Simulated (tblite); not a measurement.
## Run report: C6H7NSn, saddle-point search

- system: C6H7NSn
- method: GFN2-xTB saddle search (eigenvector following) and harmonic vibrations, gas phase (tblite 0.8.0)

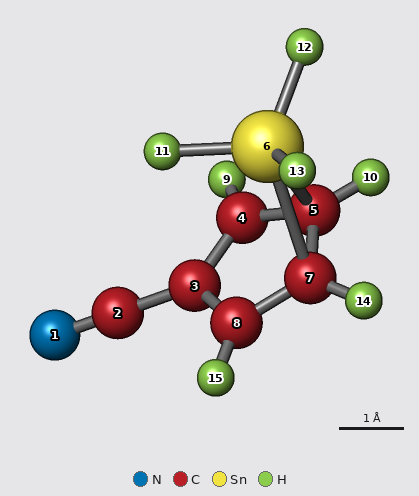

**Figure 1.** The starting structure (ball-and-stick view, seen at a tilt; atoms are numbered from 1 in the order of the input). Sticks mark near contacts.

### Input
```
{"job": {"xc": "GFN2-xTB", "basis": "xTB", "kind": "saddle"}, "charge": 0, "multiplicity": 1}
N      0.499013     3.877117    -0.136346
C      0.240414     2.765516    -0.259478
C     -0.070458     1.405758    -0.408459
C      0.678522     0.482747    -1.151728
C      0.050734    -0.753873    -1.063263
Sn     0.569020    -1.617624     1.179229
C     -1.150144    -0.572011    -0.235416
C     -1.191995     0.766008     0.137517
H      1.564923     0.706833    -1.715520
H      0.205271    -1.582012    -1.733435
H      1.260906    -0.259937     1.879579
H      1.747315    -2.771764     0.743022
H     -0.454377    -2.437232     2.271369
H     -1.986012    -1.250245    -0.222287
H     -1.963131     1.240720     0.715216
```

The first line tells a small driver script what to run in tblite; the rest is the geometry in Å.

Launched with:
```bash
OMP_NUM_THREADS=1 python <driver script> task.json out
```

### Output
```
step      E/eV     max force
  0    -580.09247   0.0117
  1    -580.09250   0.0010
lowest wavenumbers (cm-1): -249.9 67.0 144.1 163.4 165.7 267.3
```

### Trajectory as extended XYZ (Å, eV, eV/Å), 2 frames, from step=0 to step=1
```
15
Properties=species:S:1:pos:R:3:forces:R:3 step=0 energy=-580.09247
N     0.4990    3.8771   -0.1363   -0.0050  -0.0080   0.0020
C     0.2404    2.7655   -0.2595    0.0060   0.0100   0.0010
C    -0.0705    1.4058   -0.4085    0.0000  -0.0010  -0.0010
C     0.6785    0.4827   -1.1517   -0.0010  -0.0010  -0.0010
C     0.0507   -0.7539   -1.0633    0.0000  -0.0010   0.0000
Sn    0.5690   -1.6176    1.1792    0.0000   0.0010   0.0010
C    -1.1501   -0.5720   -0.2354    0.0010   0.0000   0.0020
C    -1.1920    0.7660    0.1375    0.0000   0.0000  -0.0010
H     1.5649    0.7068   -1.7155   -0.0020  -0.0010  -0.0010
H     0.2053   -1.5820   -1.7334    0.0000   0.0000  -0.0010
H     1.2609   -0.2599    1.8796   -0.0010   0.0000   0.0000
H     1.7473   -2.7718    0.7430    0.0010   0.0000   0.0020
H    -0.4544   -2.4372    2.2714    0.0000   0.0020  -0.0020
H    -1.9860   -1.2502   -0.2223    0.0000   0.0000   0.0000
H    -1.9631    1.2407    0.7152    0.0010   0.0000   0.0010
15
Properties=species:S:1:pos:R:3:forces:R:3 step=1 energy=-580.09250
N     0.4992    3.8754   -0.1292    0.0000  -0.0010   0.0000
C     0.2419    2.7641   -0.2574    0.0000   0.0010   0.0000
C    -0.0697    1.4048   -0.4096    0.0000   0.0000   0.0000
C     0.6780    0.4817   -1.1540    0.0000   0.0000   0.0000
C     0.0499   -0.7548   -1.0650    0.0000   0.0000   0.0000
Sn    0.5692   -1.6160    1.1791    0.0000   0.0000   0.0000
C    -1.1501   -0.5726   -0.2360    0.0000   0.0000   0.0000
C    -1.1911    0.7654    0.1371    0.0000   0.0000   0.0000
H     1.5637    0.7053   -1.7190    0.0000   0.0000   0.0000
H     0.2037   -1.5831   -1.7351    0.0000   0.0000   0.0000
H     1.2582   -0.2561    1.8778    0.0000   0.0000   0.0000
H     1.7499   -2.7694    0.7472    0.0000   0.0000   0.0000
H    -0.4554   -2.4347    2.2706    0.0000   0.0000   0.0000
H    -1.9862   -1.2506   -0.2224    0.0000   0.0000   0.0000
H    -1.9612    1.2405    0.7159    0.0000   0.0000   0.0000
```

### Summary

| quantity | value |
| --- | --- |
| outcome | converged |
| total energy | −580.0925 eV |
| point group | Cs |
| hardware | 1 CPU thread, shared host |
| wall time | 4.6 s |
| peak memory | 0.2 GiB |

Hardware: one thread of Arm Neoverse N1. The machine was shared with other jobs.
